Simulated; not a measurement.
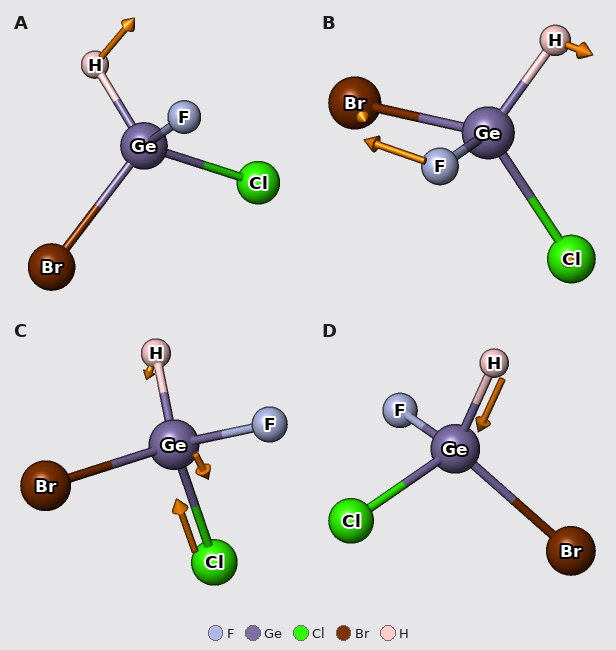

4 normal modes of one molecule or complex, as arrows. Harmonic vibrations computed with RKS PBE0-D4/def2-TZVP at a stationary point of the same level.

Match the panels to the wavenumbers 178 cm⁻¹, 450 cm⁻¹, 695 cm⁻¹, 2216 cm⁻¹.

Answer. A: 695 cm⁻¹, angle bending
B: 178 cm⁻¹, Br–Ge–F bending
C: 450 cm⁻¹, Ge–Cl stretching
D: 2216 cm⁻¹, Ge–H stretching

Timing: the PBE0-D4/def2-TZVP vibrational analysis behind this (5 atoms in its input) took 72 s (wall time) on 4 threads of Arm Neoverse V2. The host was shared, and the program was a development build.
